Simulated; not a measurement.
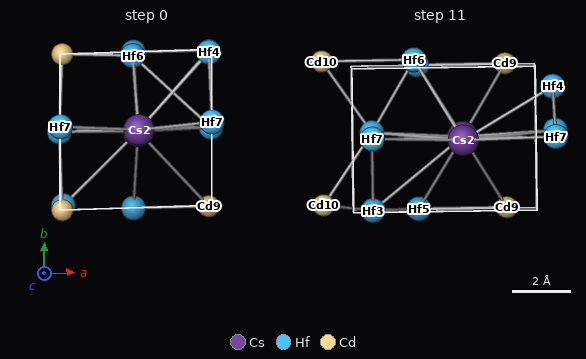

The structure of crystalline CsHf3Cd (a generated structure, set up in P1) (coarse preliminary run) before (left) and after (right) a relaxation, at one scale.

The picture is a ball-and-stick view of the cell of the calculation, seen along the c axis.

Level of theory: DFT PBE, scalar-relativistic, plane waves, PAW.

Input file:
```yaml
crystal:
  lattice:
    - [-0.0178537303, 5.3030715006, 0.0840775263]
    - [-0.0041310502, 0.0840775263, 5.452153984]
    - [10.5894541377, -0.0357074606, -0.0082621004]
  atoms:
    - { symbol: Cs, position: [0.5150734386, 0.4895713299, 0.2522892324] }
    - { symbol: Cs, position: [0.5206183873, 0.4985910681, 0.754688612] }
    - { symbol: Hf, position: [1.0222417914, 0.0278473839, 0.2414720269] }
    - { symbol: Hf, position: [0.9815738405, 0.9824492292, 0.7458601696] }
    - { symbol: Hf, position: [0.4850387991, 0.9983972799, 0.0119974101] }
    - { symbol: Hf, position: [0.4793657667, -0.024919498, 0.4915994519] }
    - { symbol: Hf, position: [1.0030863168, 0.5344010199, -0.0087553754] }
    - { symbol: Hf, position: [-0.0036121048, 0.5005279418, 0.4995695582] }
    - { symbol: Cd, position: [-0.0182610415, -0.0055715004, 0.018844587] }
    - { symbol: Cd, position: [1.0148748059, -0.0012942542, 0.4924343273] }
basis:
  ecutwfc: 420
kpoints:
  mp_grid: { grid: [4, 4, 2] }
hamiltonian:
  xc: pbe
scf:
  occupations: { method: gaussian, width: 0.2 }
  lower_state_search: "off"
output:
  forces: true
  stress: true
  eigenvalues: true
relax:
  adjacent_minimum: "off"
  f_tol: 0.025
  max_steps: 60
  cell: { stress_tol: 0.25 }
```

Launched with:
```bash
dft run input.yaml --threads 1 --pin off --max-ram 2560MiB --backend cpu --events-out ev --progress --plain --runs-dir out
```

What changed between the two?

The run was cut off at its time limit before the relaxation converged, so the last structure is only a point on the way. Cd10 moves most relative to the cell: 1.16 Å roughly along [−3 1 0]. By element the largest moves are Cd 1.16 Å, Hf 0.99 Å, Cs 0.56 Å. Cell: a 5.304 → 6.414 Å (+20.9 %), b 5.453 → 5.032 Å (−7.7 %), c 10.590 → 9.536 Å (−9.9 %), α 90.1° → 91.2°, β 90.4° → 90.0°, γ 88.2° → 90.0°. Volume +0.5 %. Near-neighbour distances that change, for instance: Hf6–Hf8 3.712 → 5.560 Å, Cs2–Cd10 4.652 → 3.544 Å, Hf4–Hf5 3.872 → 2.883 Å, Hf3–Hf8 3.976 → 3.058 Å. New bonds form, among them: Cs2–Cd10 (4.65 → 3.54 Å), Cs2–Cd9 (4.57 → 3.69 Å), Cs2–Cd9 (4.63 → 3.74 Å), Hf3–Hf7 (3.78 → 3.12 Å). Among the angles between lasting bonds that change: Cd10–Hf8–Cd10 174.8° → 108.9°, Cs1–Hf5–Cs2 174.3° → 131.2°, Cs1–Hf8–Cd10 86.9° → 126.7°. The space group stays P1 (No. 1). After 11 geometry steps the energy has fallen by 710 meV per atom. The largest force component goes from 4.1 to 0.34 eV/Å. The pressure goes from 3.69 to −0.08 GPa.

The PBE cell relaxation behind this (10 atoms in its input) was stopped at its time limit after 8.2 min of wall time on one thread of Intel Xeon 6975P-C (Granite Rapids), with a peak memory of 1.1 GiB. The host was shared, so the time is rough. The program was a development build.
